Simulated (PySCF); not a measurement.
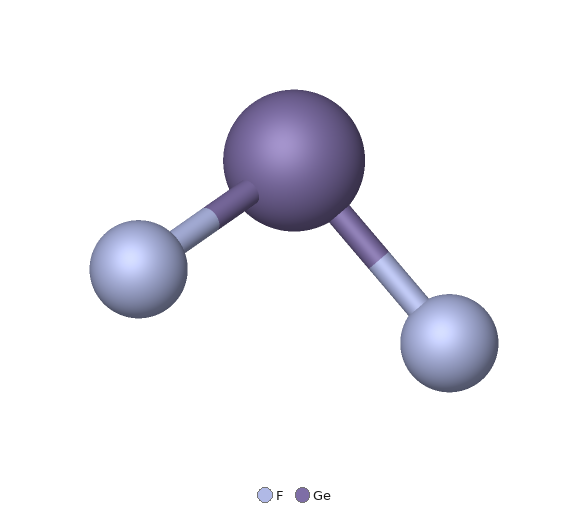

The computed structure is the end point of a GFN2-xTB optimisation. No frequency run is at hand to confirm it as a minimum. Method: CAM-B3LYP/def2-SVPD, gas phase (PySCF 2.14.0). Excitations: vertical, linear response.

**Estimate the HOMO energy (Kohn–Sham orbital).**

−10.78 eV.

**What is the lowest vertical singlet excitation?**

5.46 eV.

**Give the mean static polarisability at this level.**

29.8 bohr³.

**Estimate the LUMO energy (Kohn–Sham orbital).**

−1.93 eV.

The geometry is semi-empirical. Around Ge such bond lengths and angles can be off by a tenth of an ångström or more and by several degrees, and values that hang on the shape move with them.

Cost: the TDDFT CAM-B3LYP/def2-SVPD run behind this (3 atoms in its input) needed 5.3 s on one thread (processor not recorded).
